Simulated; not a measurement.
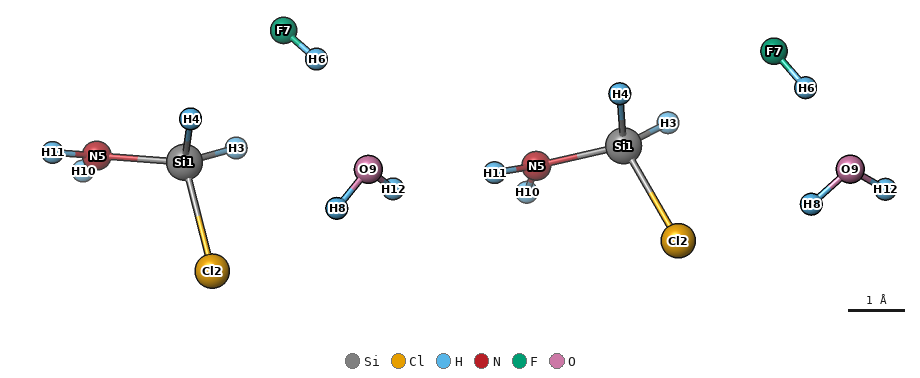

Two geometries of SiNH₇OClF, drawn at one scale. One is the start of a relaxation, the other its converged end. A ball-and-stick model, seen at a tilt.

These are results of RHF/def2-SVP, not measurements. (no spin polarisation; force threshold 0.03 eV/Å; at most 50 steps)

Which geometry has the lower energy?

The right one is the relaxed one. The run was meant to prepare an end point of a later path (reaction) calculation, from a guessed geometry; whether the relaxed structure still is that end point isn't judged here. The largest moves after the best rigid fit, 0.76 Å, are those of H4 and H6. Largest moves by element: H 0.76 Å, F 0.74 Å, Cl 0.56 Å, Si 0.50 Å, N 0.42 Å, O 0.41 Å. Among the contacts that change: H6–F7 0.899 → 0.917 Å, H8–O9 0.956 → 0.950 Å, Si1–Cl2 2.130 → 2.125 Å. Among the angles between lasting bonds that change: H3–Si1–H4 119.0° → 116.3°, Cl2–Si1–H4 103.2° → 105.4°. The energy falls by 5.10 kcal/mol in 12 geometry steps. Largest force component: 0.67 eV/Å at the start, 0.029 eV/Å at the end. The run took 21 s on 2 threads of AMD EPYC 7R43 64-Core Processor (Zen 3) (shared host), peak memory 0.25 GiB.
